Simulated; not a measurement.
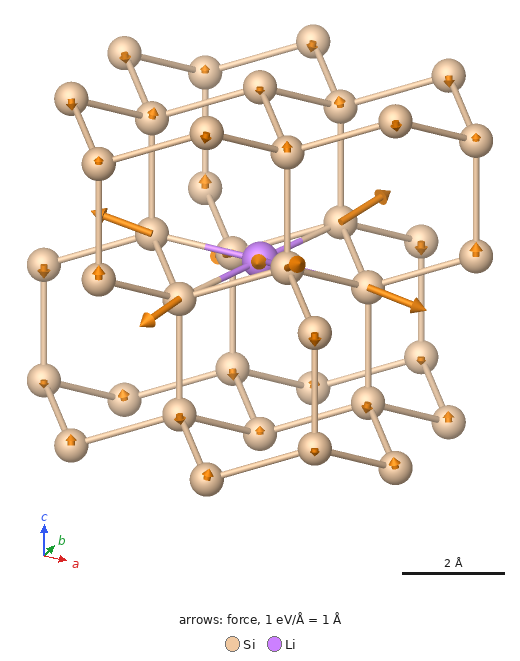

Starting geometry of a defect cell of composition LiSi16 (cell charge +1) with the computed forces as orange arrows. Style: ball-and-stick. Shown: the atoms within 5.8 Å of the atom that moves most (axes of the conventional cell (3 times the calculation's cell) (origin shifted)), slightly off an axis. Lengths and directions refer to the drawn axes.

It is an interstitial Li in diamond Si. The run was meant to prepare an end point of a later path (interstitial hop) calculation, from a guessed geometry; whether the relaxed structure still is that end point isn't judged here.

All numbers below come from DFT PBEsol, scalar-relativistic, plane waves, PAW. Settings: plane-wave cutoff 420 eV; k-point mesh 2 × 2 × 2; occupations gaussian; smearing width 0.05 eV; no spin polarisation; atoms relaxed in a fixed cell; force threshold 0.03 eV/Å; at most 60 steps.

What follows when this structure is relaxed?

Answer. It isn't relaxed: the largest force vector, on a Si atom, is 1.45 eV/Å. The final displacements have little in common with the starting forces (cosine between the two patterns 0.07). The Li atom moves most: 1.09 Å along +c. By element the largest moves are Li 1.09 Å, Si 0.10 Å. The lattice vectors keep their values. Near-neighbour distances that change, for instance: Li–Si 3.524 → 2.397 Å, Li–Si 3.544 → 2.743 Å, Li–Si 3.522 → 2.743 Å, Li–Si 2.221 → 2.729 Å. New near contacts form: Li–Si (3.52 → 2.40 Å). Bond angles that change, for instance: Si–Li–Si 179.2° → 125.8°, Si–Li–Si 178.3° → 125.8°, Si–Si–Li 99.8° → 70.2°. After 10 accepted moves (11 points after the start) the energy has fallen by 0.981 eV per cell of the calculation. Largest force component: 1.4 eV/Å at the start, 0.0072 eV/Å at the end. 1 step only repeated the SCF at the same geometry. The forces were under the threshold at step 3 (counted from 0), but the run went on from there.

Limits of the set-up: the periodic images lie only 7.7 Å apart, so the values are limited by the cell's size; the cell is charged, on a uniform background, and energies carry no finite-size correction.

The PBEsol relaxation behind this (17 atoms in its input) needed 42 s (wall time) on one thread of AMD EPYC 7B13 (Zen 3), with a peak memory of 0.63 GiB. The command was `dft run input.yaml --threads 1 --pin off --max-ram 3072MiB --backend cpu --events-out ev --progress --plain --runs-dir out`. The host was shared, and the program was a development build.
